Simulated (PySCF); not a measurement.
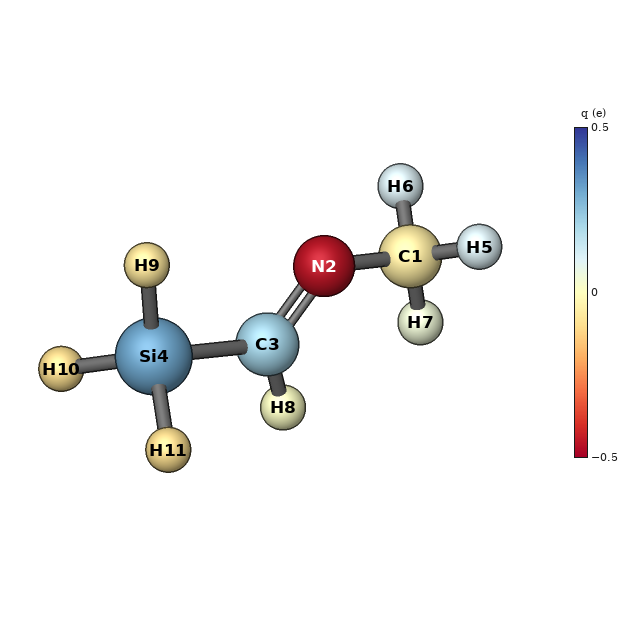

Atoms are coloured by their ESP-fitted charges. Computed geometry: GFN2-xTB optimisation. No frequency run is at hand to confirm it as a minimum. Method: PBE0/pcSseg-1, gas phase (PySCF 2.14.0).

Give the ESP-fitted charges atom by atom.

```tsv
atom	value (e)
C1	−0.06
N2	−0.45
C3	0.21
Si4	0.30
H5	0.10
H6	0.10
H7	0.04
H8	0.01
H9	−0.07
H10	−0.09
H11	−0.09
```

The geometry is semi-empirical. Around Si such bond lengths and angles can be off by a tenth of an ångström or more and by several degrees, and values that hang on the shape move with them.

Timing: the PBE0/pcSseg-1 NMR shielding run behind this (11 atoms in its input) took 9.8 s of wall time on one thread of Intel Xeon Platinum 8488C, with a peak memory of 0.51 GiB. The host was shared with other jobs, which can slow a run.
